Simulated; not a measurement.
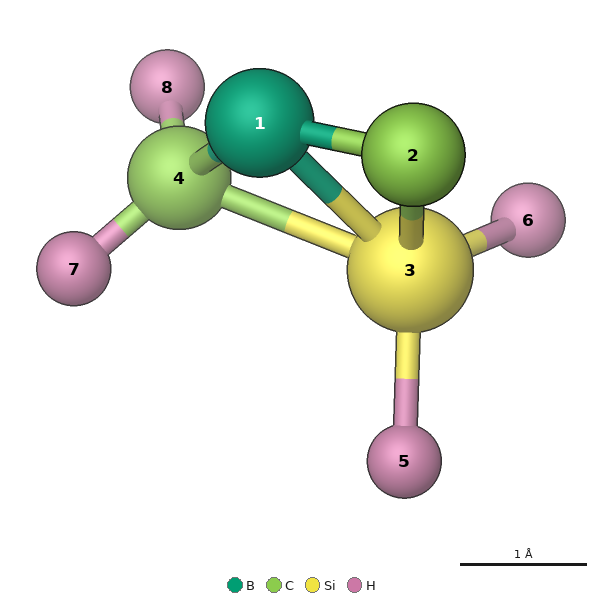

Orthographic view. Depth is shown by fading: the farther an atom, the more it takes the colour of the background. State: charge −1, singlet. The computed structure is the end point of a PBE-D4/def2-SVPD optimisation. No frequency run is at hand to confirm it as a minimum.

Give the geometry as a Z-matrix, atoms in numerical order, with these reference atoms: 2 to 1; 3 to 2, 1; 4 to 1, 2, 3; 5 to 3, 2, 1; 6 to 3, 5, 4; 7 to 4, 1, 2; 8 to 4, 7, 1.

```
B  
C    1   1.415
Si   2   1.870   1    70.8
C    1   1.554   2   135.2   3     0.0
H    3   1.526   2   120.9   1  -112.4
H    3   1.526   5   105.0   4  -117.0
H    4   1.110   1   120.2   2   107.7
H    4   1.110   7   110.8   1  -147.7
```

Time and hardware: the calculation behind this (8 atoms in its input) took 7.5 s of wall time on 2 threads of Intel Xeon 6975P-C. The host was shared, so the time is rough. The program was a development build.
